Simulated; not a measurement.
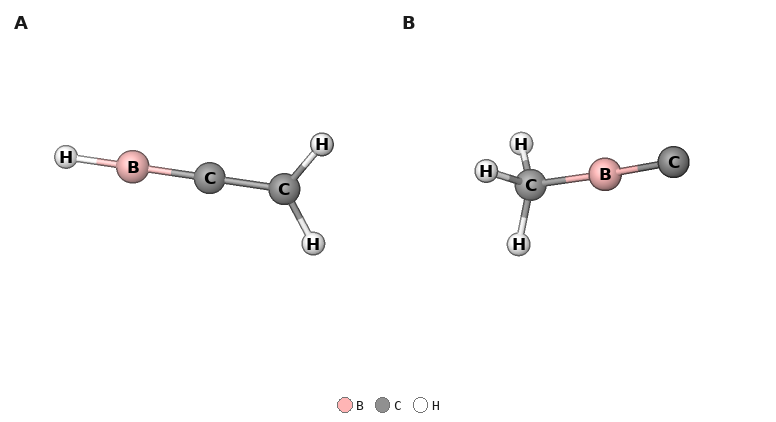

2 stationary structures of one formula. Geometries: PBE-D4/def2-SVP. Electronic energies: PBE-D4/def2-SVP, without zero-point energy. No frequency run is at hand to confirm each as a minimum.

Question: Which is lowest in energy, and by how much?

Answer: A is lowest; B lies 3.706 eV above it.

Run times: of two timed runs behind this (inputs of 6 atoms), the shorter took 2 s of wall time and the longer 6.5 s, on 2 threads of Intel Xeon Gold 6455B. The hosts were shared, and the program was a development build.
